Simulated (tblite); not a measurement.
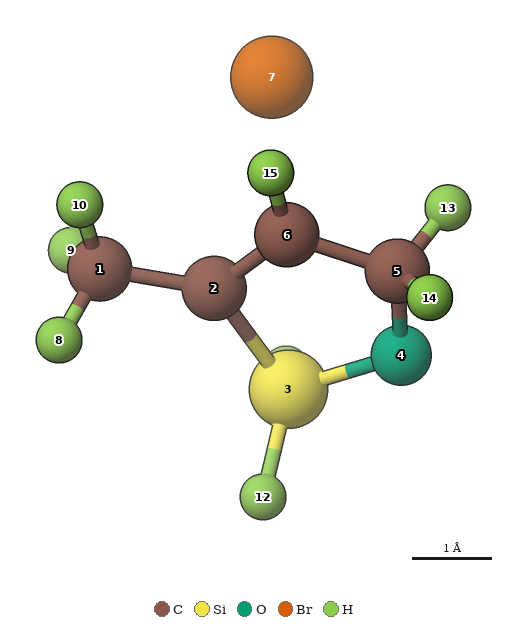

Fig. 1: The structure (ball-and-stick view, seen at a tilt; atoms are numbered from 1 in the order of the input). Sticks are drawn by distance; a stretched bond gets none, so the picture shows separate pieces.

**Frequency calculation, with input and output: C4H8BrOSi**

System: C4H8BrOSi, multiplicity 2.
Method: GFN2-xTB harmonic vibrations, gas phase (tblite 0.8.0).

It belongs to a series of runs on one base structure; here: H added to sp2 C.

**The input**
```
{"job": {"kind": "ir", "xc": "GFN2-xTB", "basis": "xTB"}, "charge": 0, "multiplicity": 2}
C      1.909553    -0.609537    -0.281151
C      0.555728    -0.114577     0.050751
Si    -0.014685     1.677328     0.289437
O     -1.537029     1.214984     0.669951
C     -1.781255    -0.166330     0.607911
C     -0.533334    -0.890326     0.232858
Br    -0.741723    -0.909035    -2.666420
H      2.613915    -0.294396     0.488413
H      2.242922    -0.166763    -1.218910
H      1.933064    -1.693804    -0.372842
H      0.008231     2.467409    -0.933472
H      0.610996     2.316510     1.442717
H     -2.582588    -0.351081    -0.116502
H     -2.137593    -0.503501     1.590383
H     -0.550615    -1.968895     0.194963
```

The first line tells a small driver script what to run in tblite; the rest is the geometry in Å.

Launch command:
```bash
OMP_NUM_THREADS=1 python <driver script> task.json out
```

**Output**
```
mode    cm-1     km/mol
  1      38.1      0.45
  2      64.4      2.52
  3      78.8      1.36
  4     123.4      0.60
  5     144.0      4.38
  6     247.3     16.05
  7     274.3      0.25
  8     323.9      0.28
  9     440.2     14.36
 10     492.5     12.57
 11     569.1     96.21
 12     616.3      7.67
 13     652.7     98.64
 14     704.7     48.79
 15     777.0    172.81
 16     784.5     13.22
 17     816.5    188.00
 18     945.8      6.87
 19     964.2     17.34
 20     994.7      2.74
 21    1014.8      3.21
 22    1117.7     94.83
 23    1153.3      2.78
 24    1188.1     32.74
 25    1247.7      1.31
 26    1286.8      1.61
 27    1388.3     25.13
 28    1440.8     30.27
 29    1451.4      7.96
 30    1464.0     33.89
 31    1588.6    112.45
 32    2287.8    385.03
 33    2325.4    129.79
 34    2881.3     23.99
 35    2922.8     15.57
 36    2996.9     14.21
 37    3016.8      6.29
 38    3026.2     18.61
 39    3078.5     13.02
```

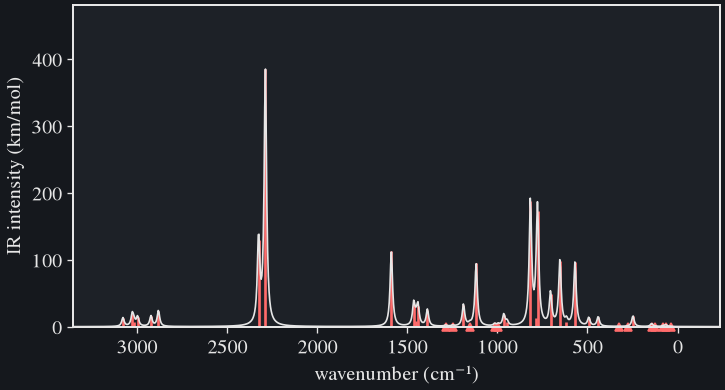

Fig. 2: Harmonic infrared spectrum, unscaled: sticks (degenerate modes added up, dark ones marked on the axis) with a Lorentzian envelope of 16 cm⁻¹ full width, scaled to the tallest stick. 39 modes from 38 to 3078 cm⁻¹, none imaginary. The strongest line is at 2288 cm⁻¹ (385 km/mol).

**Key numbers**

| quantity | value |
| --- | --- |
| outcome | converged |
| total energy | −612.8676 eV |
| zero-point energy | 67.0890 kcal/mol |
| hardware | 1 CPU thread, shared host |
| wall time | 0.51 s |
| peak memory | 0.18 GiB |

Hardware used: one thread of Arm Neoverse V2. The machine was shared with other jobs.
